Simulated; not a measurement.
# λ, α²F and ρ(T) of Zn-Ag-Ag-Zn stack of (111) layers, part 2 of 4

Aim: how strongly do electrons couple to phonons in Zn-Ag-Ag-Zn stack of (111) layers, and what resistivity does that give?

DFT PBEsol, scalar-relativistic, plane waves, PAW; PAW set soft_1.

So far. Step 3 (Tight relaxation): Little changed from the start: no atom moved by 0.005 Å and no cell edge by 0.1 %.

## (4) Phonons: q 2×2×1, k 6×6×1

Couplings are defined for a stable lattice alone, so phonons come first.

The input, input.yaml:

```yaml
crystal:
  lattice:
    - [2.7291658354, -2.7242e-06, 0.0]
    - [-1.3645805585, 2.3635283067, 0.0]
    - [0.0, 0.0, 37.9681770654]
  atoms:
    - { symbol: Zn, position: [0.0, 0.0, 0.1430079887] }
    - { symbol: Ag, position: [0.3333333333, 0.6666666667, 0.2054453083] }
    - { symbol: Ag, position: [0.6666666667, 0.3333333333, 0.2708506689] }
    - { symbol: Zn, position: [0.0, 0.0, 0.3332879885] }
  periodic: [true, true, false]
kpoints:
  mp_grid: { grid: [6, 6, 1] }
hamiltonian:
  xc: pbesol
  pseudopotentials: { kind: paw, paw: { folder: soft_1 }, xc_functional: pbe }
scf:
  occupations: { method: methfessel_paxton, width: 0.2 }
output:
  eigenvalues: true
phonons:
  method: dfpt
  qmesh: [2, 2, 1]
  temperatures: { t_max: 1000, t_step: 50 }
  qpath:
    path:
      - [0.0, 0.0, 0.0]
      - [0.5, 0.0, 0.0]
      - [0.33333333, 0.33333333, 0.0]
      - [0.0, 0.0, 0.0]
    npoints: 10
```

Launch:

```console
$ dft run input.yaml --threads 4 --pin off --max-ram 12288MiB --backend cpu --events-out ev --progress --plain --runs-dir out
```

Numbers of over 12 decimals in the logs are rounded to 6 here.

The program printed:

```text
Warning: crystal.symmetry: narrowed to the stabiliser of the run's FFT grids — unitary ops 12 → 6. A phonons.method: dfpt run fills in the rows of the dynamical matrix that it does not solve by its symmetry operations, which is exact only for operations that map its FFT grids onto themselves: filled in by any other, the frequencies could depend on the order in which like atoms are typed, or, by more than the grids' own error, on where the crystal sits among the grids' points. Excluded: 6 operations. The run can therefore solve more perturbations, solve them on more k-points, or both, and cost more. [rest of the remark cut]
[...]
Crystal: 4 atoms, lattice volume = 244.912 Å³
Basis set: ecut = 420 eV, 4825 PW (Γ), exchange–correlation on 40×40×512 points (8 copies of the dense FFT grid, shifted against one another)
Bands: 38, of which v1, the nominal top of the filled ones, is band 31 counted from 1 (30 counted from 0)
Symmetry: 12 space group operations
k-points: 7 of 36 (irreducible under 6 space group operations, time reversal used)
[...]
SCF iter   1: F=—  HF=-21606.660469 eV  |F-HF|=—  |Δ(HF+E_count)|=         —  Δρ=3.65e-2  dr2=3.27e0  ethr=3.10e-3  ⟨swp⟩=17.1  Hψ=2201  notcnv=0
[...]
SCF iter  15: F=-21605.735680 eV  HF=-21605.735680 eV  |F-HF|=1.16e-10  |Δ(HF+E_count)|=  2.95e-10  S|Δr|=    0.00e0  Δρ=2.86e-8  dr2=1.29e-12  ethr=1.00e-12  ⟨swp⟩=21.0  Hψ=2299  notcnv=0
SCF 1 converged in 15 iterations: F = -21605.735680 eV  dr2 = 1.29e-12
[...]
phonons: the bands overlap, so this run is a metal and interpolates without the dipole-dipole term. If the crystal is really an insulator or semiconductor, its LO-TO splitting is missing
NSCF: frozen V_eff on 7 k-points
[...]
DFPT response loops at q = (0, 0, 0) (fractional): preconditioner auto → none (partly filled bands, converged f_vac=0.711); β = 0.50; Broyden in place of MSR1
[...]
SCF converged after 15 iterations
Stability not checked: this state was not tested for a lower state beside it, because cold or Methfessel-Paxton smearing, or corrected tetrahedra, fill the levels in a way that the test cannot read (fill_not_monotonic; see scf.lower_state_search)
Free energy (F): -21605.735680 eV
[...]
Internal energy: -21605.733145 eV  (E = F + TS)
E sigma→0 (E₀):  -21605.735046 eV
Entropy (-TS):   -0.002535 eV (-0.634 meV/atom)
Fermi energy:    -4.364719 eV
[...]
--- Band table (eV; the first three rows and the last of 7) ---
  k-point 0: bands = [... 27 lower, -8.3419, -8.3419, -7.9841, -7.9841, -7.0729, -5.7134, -1.3687 (-1.3687°), -0.4775 (-0.4828°), ... 3 higher]
  k-point 1: bands = [... 27 lower, -8.7028, -8.4851, -8.0148, -7.9667, -6.2463, -4.2835, -0.8213 (-0.8214°), 0.2925 (0.2867°), ... 3 higher]
  k-point 2: bands = [... 27 lower, -8.0427, -7.9458, -7.9137, -6.5124, -4.2122, -1.5107, 0.6663, 0.9092, ... 3 higher]
  k-point 6: bands = [... 27 lower, -8.2737, -2.3956, -2.3956, -2.3184, -2.2089, -2.2089, -1.9406, 0.5181, ... 3 higher]
  ° read free of the cell's end (the report's vacuum.weakly_bound_levels)
[...]
--- Phonons (Γ-DFPT): 8 representative perturbations + reference (Σ response iterations 33) ---
  ASR residual: 6.027e-5 → 0.000e0 eV/Å²; symmetrization residual: 8.822e-5 eV/Å²
  The last average, over the group as it would stand without the narrowing to the FFT grids, took up to 3.927e-6 eV/Å² of the zone centre's force constants
  ASR residual per site (eV/Å²): 6.03e-5 1.36e-5 1.77e-5 5.98e-5
  Γ frequencies (cm⁻¹): 0.00 0.00 0.00 27.80 27.80 47.16 47.16 50.34 50.34 71.70 115.03 144.17
--- Phonons (arbitrary-q DFPT): 2 irreducible q on the 2×2×1 mesh ---
  q = [0.0000, 0.0000, 0.0000] (star 1, of the zone-centre solve; hermiticity 1.96e-5, symmetrization 9.82e-6, taken by the last average 8.74e-7): 0.00 0.00 0.00 27.80 27.80 47.16 47.16 50.34 50.34 71.70 115.03 144.17
  q = [0.0000, -0.5000, 0.0000] (star 3, 12 solved perturbations in 212 linear systems a pass and spin channel, the states on 20 of 36 k-point pairs; hermiticity 1.43e-6, symmetrization 1.04e-6, taken by the last average 5.44e-7): 12.92 71.92 92.67 93.22 100.85 102.37 120.32 128.66 150.19 162.70 221.47 225.05
  sum rule: each row above includes the acoustic sum rule's correction from the zone centre's row sums; it moved no ω² by more than (0.50 cm⁻¹)²
  mesh force constants: q→R imaginary residual 9.90e-18; ASR residual 6.027e-5 → 0.000e0 eV/Å²; symmetrization residual 1.066e-14 eV/Å²
  interpolated dispersion: 31 rows × 12 modes
  density of states and harmonic sums: on the 26×26×1 q-mesh, interpolated from the force constants of a 2×2×1 supercell (no non-analytic term)
  largest difference from the sums on the solved wave vectors: F 1.39e-1 eV, S 1.39e-4 and C_V 4.29e-5 eV/K
  zero-point energy: 0.082112 eV/cell   skipped modes (ω ≤ 0): 53, of them read as no rigid motion or as one in doubt: 50 (7.367e-1 modes/cell left out, lowest -29.71 cm⁻¹)   left out of the sums: 6.18e-2 of the cell's modes: C_V's classical limit lies that fraction below 3 k_B per atom; for a crystal, a wire or a layer, F and S can be off by more, and a phonons.interpolated_qmesh denser along its periods is the remedy for the sampling
```

It took 1.8 min on 4 threads of Arm Neoverse V1, shared host; peak memory 1.1 GiB.

The column dr2 measures how far the density is from self-consistency, as an energy; F and HF (Harris–Foulkes) agree once it is small.

Numbers from this step:

| Property | Result |
| --- | --- |
| share of imaginary modes in the plain interpolation between solved wavevectors | 0.0624 |
| highest frequency, solved or plainly interpolated | 225.1 cm⁻¹ |

Solved on the 2×2×1 mesh alone; all other wavevectors are interpolated. Phonon branches along the path, in cm⁻¹:

```
point  branch 1  branch 2  branch 3  branch 4  branch 9  branch 10  branch 11  branch 12
    Γ         0         0         0        28        50         72        115        144
    M        13        72        93        93       150        163        222        225
    K        35        35       101       102       187        192        192        195
    Γ         0         0         0        28        50         72        115        144
```

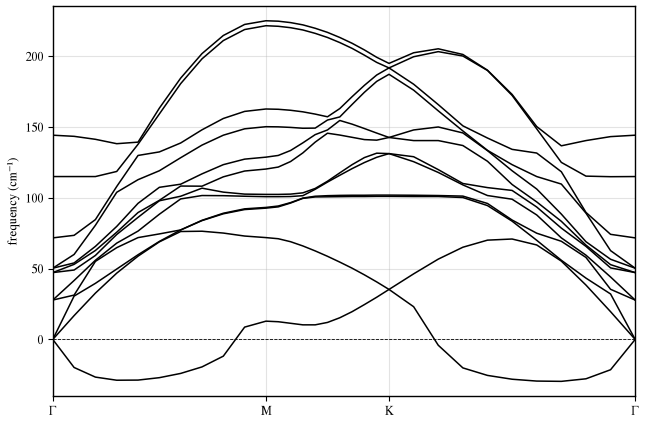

Phonon branches along the path.

Lowest modes at the softest wavevector of the mesh. Modes at q = (0.500, 0.000, 0.000), with each element's share of the kinetic energy:

```
mode  frequency (cm⁻¹)  Zn %  Ag %
   1              12.9    12    88
   2              71.9    11    89
   3              92.7    98     2
   4              93.2    96     4
   5             100.8    99     1
   6             102.4    95     5
```

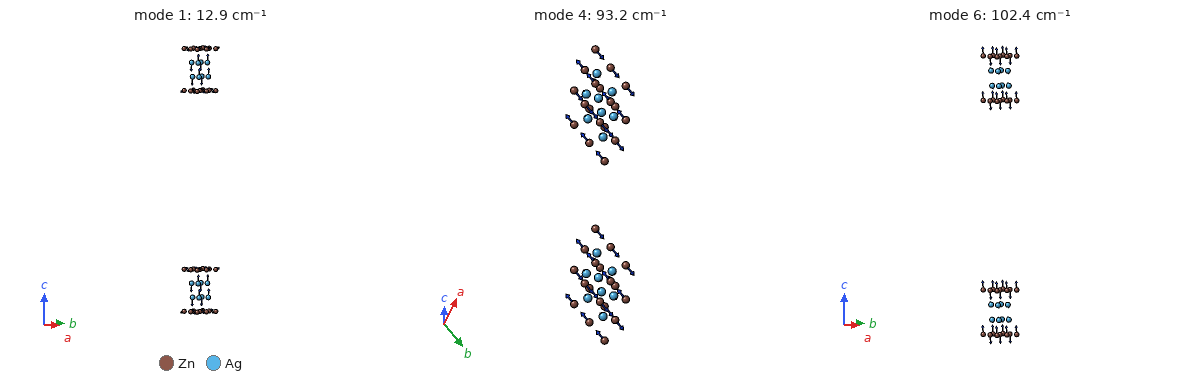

Displacement patterns of modes 1, 4 and 6 at q = (0.500, 0.000, 0.000); arrows are exaggerated. 2×2×2 cells are drawn. Some periodic images of atoms are drawn too.

Among the solved wavevectors the lowest mode, translations apart, is 12.9 cm⁻¹, so these are real on this k mesh.

## (5) Lattice stability: q 3×3×1, k 9×9×1

The interpolated branches dip below zero between the solved wavevectors, so the phonons are repeated with another q and k mesh.

Changes to input.yaml since step 4:

```diff
@@ -12,3 +12,3 @@
 kpoints:
-  mp_grid: { grid: [6, 6, 1] }
+  mp_grid: { grid: [9, 9, 1] }
 hamiltonian:
@@ -22,3 +22,3 @@
   method: dfpt
-  qmesh: [2, 2, 1]
+  qmesh: [3, 3, 1]
   temperatures: { t_max: 1000, t_step: 50 }
```

The program printed:

```text
[...]
Crystal: 4 atoms, lattice volume = 244.912 Å³
Basis set: ecut = 420 eV, 4825 PW (Γ), exchange–correlation on 40×40×512 points (8 copies of the dense FFT grid, shifted against one another)
Bands: 38, of which v1, the nominal top of the filled ones, is band 31 counted from 1 (30 counted from 0)
Symmetry: 12 space group operations
k-points: 12 of 81 (irreducible under 6 space group operations, time reversal used)
[...]
SCF iter   1: F=—  HF=-21606.530282 eV  |F-HF|=—  |Δ(HF+E_count)|=         —  Δρ=3.66e-2  dr2=3.30e0  ethr=3.10e-3  ⟨swp⟩=17.2  Hψ=3758  notcnv=0
[...]
SCF iter  16: F=-21605.591995 eV  HF=-21605.591995 eV  |F-HF|=1.75e-10  |Δ(HF+E_count)|=  2.29e-10  S|Δr|=    0.00e0  Δρ=1.61e-8  dr2=1.39e-12  ethr=1.00e-12  ⟨swp⟩=8.8  Hψ=3049  notcnv=0
SCF 1 converged in 16 iterations: F = -21605.591995 eV  dr2 = 1.39e-12
[...]
WARN: eigensolver did not converge (k=6): 1 band(s) unlocked after 2 eigensolves, warm-restarted (20 sweeps on the last) at ethr=3.18e-12 eV (storage-precision floor; scheduled 1.00e-12 eV) (lowest unlocked band 37, counted from 0; max residual 2.30e-5 eV among the unlocked bands, 2.30e-5 eV over every band; other slots of this pass that fall short are told together in one closing line; warning suppressed until the next SCF loop or pass starts)
WARN: eigensolver did not converge in 2 slots of this pass, the one above among them; of largest residual over every band (k=7): 1 band(s) unlocked (lowest unlocked band 37, counted from 0; max residual 1.71e-3 eV among the unlocked bands, 1.71e-3 eV over every band); of lowest unlocked band (k=6): band 37
[...]
SCF converged after 16 iterations
[...]
Free energy (F): -21605.591995 eV
[...]
Internal energy: -21605.590582 eV  (E = F + TS)
E sigma→0 (E₀):  -21605.591642 eV
Entropy (-TS):   -0.001413 eV (-0.353 meV/atom)
Fermi energy:    -4.761518 eV
[...]
--- Band table (eV; the first three rows and the last of 12) ---
  k-point 0: bands = [... 27 lower, -8.2336, -8.2336, -7.8801, -7.8801, -7.1232, -5.7477, -1.3847 (-1.3848°), -0.5001 (-0.5050°), ... 3 higher]
  k-point 1: bands = [... 27 lower, -8.4610, -8.3072, -7.9949, -7.8926, -6.7110, -5.0161, -1.1445 (-1.1446°), -0.1559 (-0.1610°), ... 3 higher]
  k-point 2: bands = [... 27 lower, -8.6519, -8.3984, -7.9360, -7.6811, -5.7291, -3.4574, -0.3970 (-0.3970°), 0.8655 (0.8598°), ... 3 higher]
  k-point 11: bands = [... 27 lower, -8.1945, -2.5220, -2.5220, -2.3985, -2.3166, -2.3166, -2.0516, 0.5495, ... 3 higher]
  ° read free of the cell's end (the report's vacuum.weakly_bound_levels)
[...]
ASR residual: 1.567e-4 → 0.000e0 eV/Å²; symmetrization residual: 1.109e-4 eV/Å²
[...]
ASR residual per site (eV/Å²): 1.57e-4 1.50e-5 3.17e-5 9.41e-5
[...]
--- Phonons (arbitrary-q DFPT): 3 irreducible q on the 3×3×1 mesh ---
[...]
interpolated dispersion: 31 rows × 12 modes
[...]
zero-point energy: 0.078846 eV/cell   skipped modes (ω ≤ 0): 3   left out of the sums: 3.43e-4 of the cell's modes: C_V's classical limit lies that fraction below 3 k_B per atom; for a crystal, a wire or a layer, F and S can be off by more, and a phonons.interpolated_qmesh denser along its periods is the remedy for the sampling
```

Elapsed: 7.2 min, on 4 threads; peak memory 2 GiB; 28 min of CPU time.

Numbers from this step:

```
zero point energy                                                              : 0.07885 eV/cell
share of imaginary modes in the plain interpolation between solved wavevectors : 0
highest frequency, solved or plainly interpolated                              : 224.2 cm⁻¹
```

Solved on the 3×3×1 mesh alone; all other wavevectors are interpolated. Phonon branches along the path, in cm⁻¹:

```
point  branch 1  branch 2  branch 3  branch 4  branch 9  branch 10  branch 11  branch 12
    Γ         0         0         0        26        55         61        111        141
    M        44        69        84        86       140        140        221        224
    K        42        42        90        96       181        185        185        189
    Γ         0         0         0        26        55         61        111        141
```

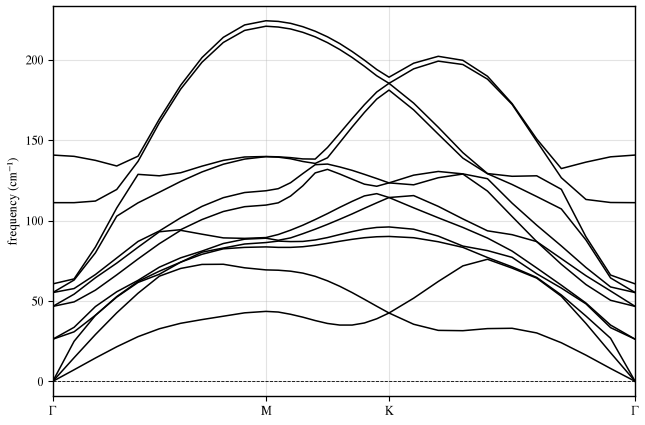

Phonon branches along the path.

Among the solved wavevectors the lowest mode, translations apart, is 26.2 cm⁻¹, so these are real on this k mesh.

(Continued in part 3 of 4.)

[Logs are printed without paths, hosts, clocks, repeated set-up lines and the standing remarks that a program may print on its own settings, such as how far it seeks lower states.]

[Hosts, paths, dates, database ids (printed as entryN), source tags and the programs' standing remarks are cut or masked in the printed files.]
